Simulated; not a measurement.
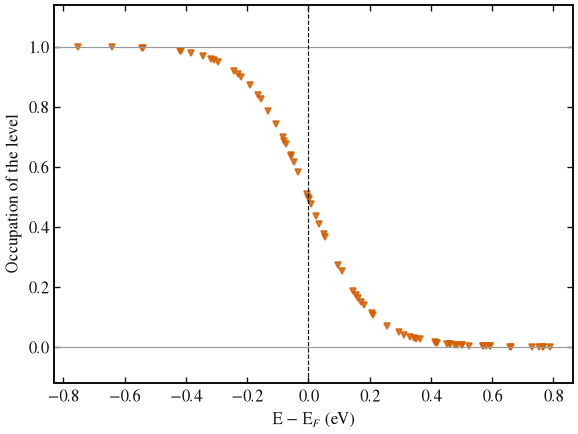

Occupations of the one-electron levels of the k mesh against their energy, from a run on LaMgSi, space group P1, 9 atoms in the cell, with the program.

Question: Name the smearing function and its width.

Answer: Fermi-Dirac smearing with a width of 0.1 eV. The occupations stay between 0 and 1 and have long exponential tails; the slope at the Fermi level is 1/(4 × width).

Run time: the run behind this (9 atoms in its input) took 27 s (wall time) on one thread of Intel Xeon 6975P-C (Granite Rapids), with a peak memory of 0.94 GiB. The host was shared, and the program was a development build.
